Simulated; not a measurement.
# Calculations on YbC

## 1. Relaxation

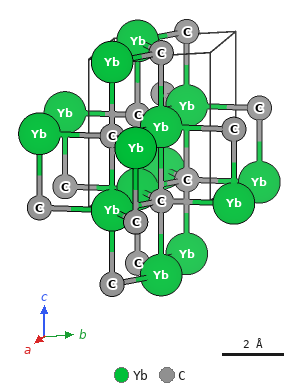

This is the input geometry for a relaxation of solid YbC (built on the wurtzite type). A ball-and-stick model of the cell of the calculation, repeated 2 × 1 × 1 with one cell outlined, seen slightly off an axis.

Case: volume × 1.070.

Method: DFT PBE, scalar-relativistic, plane waves, PAW.

Input file:
```yaml
crystal:
  lattice:
    - [4.2465155353, 0.0, 0.0]
    - [-2.1232577677, 3.6775903312, 0.0]
    - [0.0, 0.0, 4.9717368897]
  atoms:
    - { symbol: Yb, position: [0.6666666667, 0.3333333333, 0.0626], spin: -0.4 }
    - { symbol: Yb, position: [0.3333333333, 0.6666666667, 0.5626], spin: -0.4 }
    - { symbol: C, position: [0.6666666667, 0.3333333333, 0.5626] }
    - { symbol: C, position: [0.3333333333, 0.6666666667, 0.0626] }
basis:
  ecutwfc: 420
  ecutrho_ratio: 4
kpoints:
  mp_grid: { grid: [10, 10, 6] }
hamiltonian:
  xc: pbe
scf:
  occupations: { method: gaussian, width: 0.05 }
output:
  forces: true
  stress: true
  eigenvalues: true
  populations: true
magnetization:
  spin_polarized: true
relax:
  f_tol: 0.01
  max_steps: 40
  cell: { stress_tol: 0.1, fix: [volume] }
```

Launched with:
```bash
dft run input.yaml --threads 2 --pin off --max-ram 2662MiB --backend cpu --events-out ev --progress --plain --runs-dir out
```

### What does the optimiser find from here?

Over 2 accepted moves (3 points after the start) the energy falls by 0.1 meV per atom. All forces vanish by symmetry, so only the cell relaxes. The pressure goes from −4.70 to −4.63 GPa. The SCF was repeated once at an unchanged geometry on a basis and grid sized afresh for the cell, which shifted the energy by less than 0.05 meV per atom at most. The atoms keep their places relative to the cell (all moves are under 0.005 Å). The drawn cell changes at constant volume: a = b 4.247 → 4.256 Å (+0.2 %), c 4.972 → 4.949 Å (−0.5 %). Near-neighbour distances that change, for instance: Yb1–C3 2.486 → 2.474 Å, Yb1–C4 2.452 → 2.457 Å, Yb1–Yb2 3.491 → 3.487 Å. The space group stays P6_3/mmc (No. 194). Cost: 56 s on 2 threads of Arm Neoverse V1, on a shared host, peak memory 0.53 GiB.

Final geometry:

```
CELL_PARAMETERS angstrom
4.25633 0.00000 0.00000
-2.12817 3.68609 0.00000
0.00000 0.00000 4.94883
ATOMIC_POSITIONS crystal
Yb 0.66667 0.33333 0.06260
Yb 0.33333 0.66667 0.56260
C 0.66667 0.33333 0.56260
C 0.33333 0.66667 0.06260
```

Limits of the set-up: 4f states are treated without a Hubbard U.

## 2. Relaxation

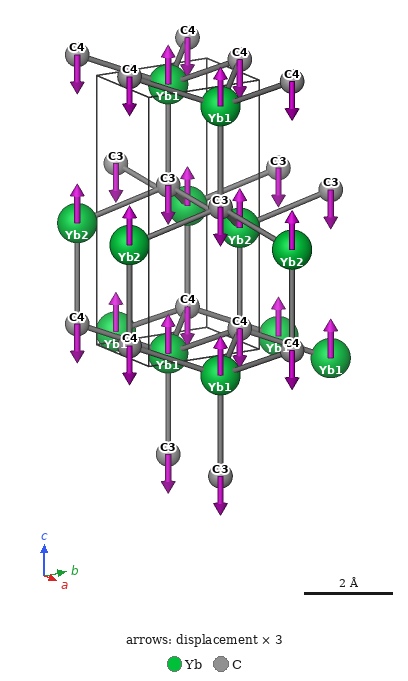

A relaxation of crystalline YbC (built on the wurtzite type). The starting structure is drawn; purple arrows show the displacements (the part carried along by the change of the cell is left out), magnified 3 times.

A ball-and-stick model of the cell of the calculation, repeated 2 × 1 × 1 with one cell outlined, seen slightly off an axis.

Computed with DFT PBE, scalar-relativistic, plane waves, PAW. Settings: plane-wave cutoff 420 eV; k-point mesh 10 × 10 × 6; occupations gaussian; smearing width 0.05 eV; collinear spin; cell and atoms relaxed; force threshold 0.01 eV/Å; at most 60 steps.

Q: Describe the change and its energy.

A: The largest moves relative to the cell, 0.31 Å, are those of Yb1, Yb2, C3 and C4. Yb1 goes along +c. By element the largest moves are Yb 0.31 Å, C 0.31 Å. The volume changes by −5.6 %, with a = b 3.785 → 4.139 Å (+9.4 %), c 6.198 → 4.890 Å (−21.1 %). Among the contacts that change: Yb1–C3 3.875 → 2.445 Å, Yb1–Yb2 3.792 → 3.419 Å, Yb1–C3 (another image) 2.323 → 2.445 Å, Yb1–C4 2.319 → 2.390 Å. New near contacts form, among them: Yb1–C3 (3.88 → 2.45 Å), Yb2–C4 (3.88 → 2.45 Å). Bond angles that change, for instance: C3–Yb1–C4 109.6° → 90.0°, Yb1–C4–Yb2 109.6° → 90.0°, Yb1–C4–Yb1 109.4° → 120.0°. The space group (tolerance 0.01 Å) goes from P6_3mc (No. 186) to P6_3/mmc (No. 194). Over 9 accepted moves (12 points after the start) the energy falls by 195 meV per atom. Largest force component: 0.22 eV/Å at the start, under 0.0001 eV/Å at the end. The pressure goes from −0.75 to 0.01 GPa. The line search rejected the trial step at point 7 of the run, counted from 0. The SCF was repeated twice at an unchanged geometry on a basis and grid sized afresh for the cell, which shifted the energy by 3.6 meV per atom at most. The program noted that the starting moments weren't kept.

Limits of the set-up: 4f states are treated without a Hubbard U.

## 3. A change

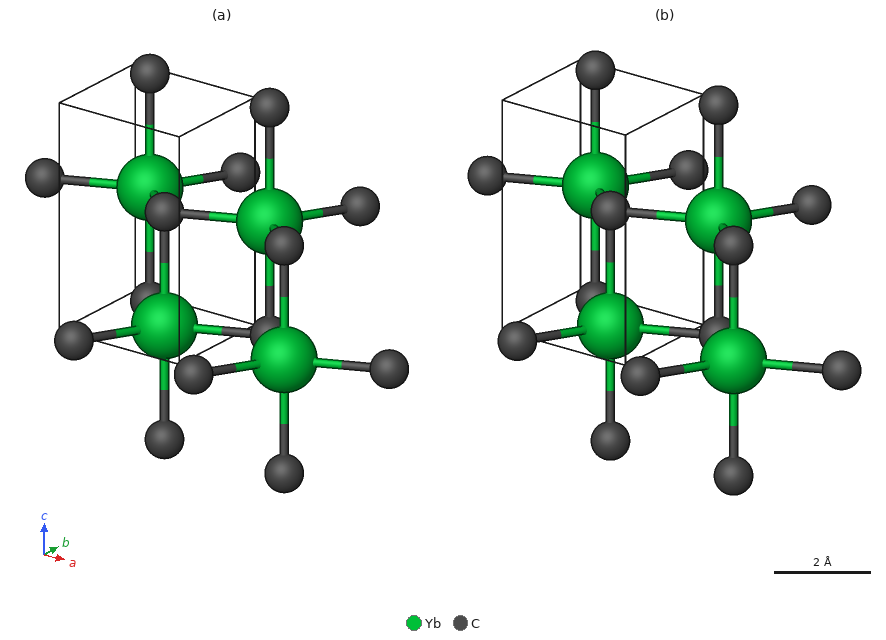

Left: a crystal of YbC (built on the wurtzite type). Right: the same structure after one change, at the same scale. The picture is a ball-and-stick view of the cell of the calculation, repeated 2 × 1 × 1 with one cell outlined, seen slightly off an axis.

Level of theory: DFT PBE, scalar-relativistic, plane waves, PAW. (plane-wave cutoff 420 eV; k-point mesh 10 × 10 × 6; occupations gaussian; smearing width 0.05 eV; collinear spin)

Question: What distinguishes the right structure from the left one?

Answer: The volume is changed by +7.0 %. The cell's shape and the atoms are relaxed at that volume.

Question: And its effect?

Answer: The volume changes by +7.0 %, with a = b 4.139 → 4.256 Å (+2.8 %), c 4.890 → 4.949 Å (+1.2 %). No atom moves by more than 0.005 Å relative to the cell. Among the bonded contacts that change: C–Yb 2.390 → 2.457 Å, C–Yb 2.445 → 2.474 Å. The space group stays P6_3/mmc (No. 194). The energy rises by 19.4 meV per atom. Pressure: 0.0 GPa before, −4.6 GPa after. The absolute magnetisation per cell goes from 1.73 to 1.86 μB (net moment 1.73 and 1.85 μB).

Limits of the set-up: 4f states are treated without a Hubbard U.
